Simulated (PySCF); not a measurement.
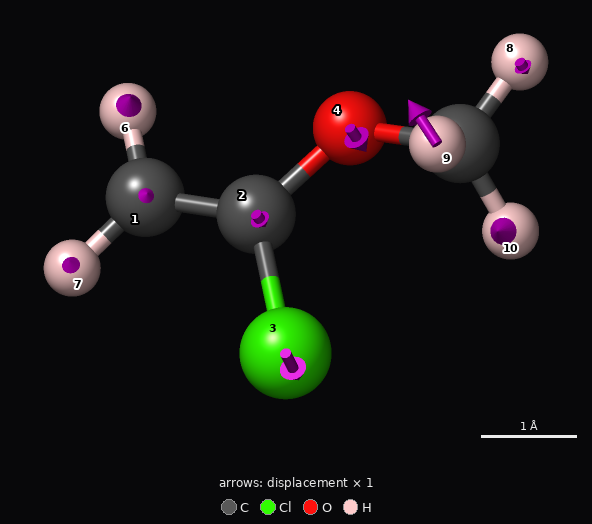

A relaxation of C$_{3}$H$_{5}$ClO. The starting structure is drawn; purple arrows show the displacements, at their true length. The two geometries are superimposed by the best rigid fit.

The picture is a ball-and-stick view, seen at a tilt.

The start comes from GFN2-xTB.

Level of theory: PBE0-D3(BJ)/def2-SVP geometry optimisation, gas phase in PySCF. 

What happened in the run?

The energy falls by 6.01 kJ/mol in 8 geometry steps. The largest force component goes from 0.67 to 0.0094 eV/Å. The atom that moves furthest after the best rigid fit is an H atom (0.59 Å). By element the largest moves are H 0.59 Å, Cl 0.55 Å, O 0.40 Å, C 0.23 Å. Among the contacts that change: C–H 1.071 → 1.088 Å, C–Cl 1.742 → 1.754 Å, C–O 1.342 → 1.333 Å, C–H 1.088 → 1.097 Å. Among other motions, groups turn about C–O by about 40°.

The PBE0-D3(BJ)/def2-SVP geometry optimisation behind this (10 atoms in its input) took 48 s (wall time) on one thread (processor not recorded).
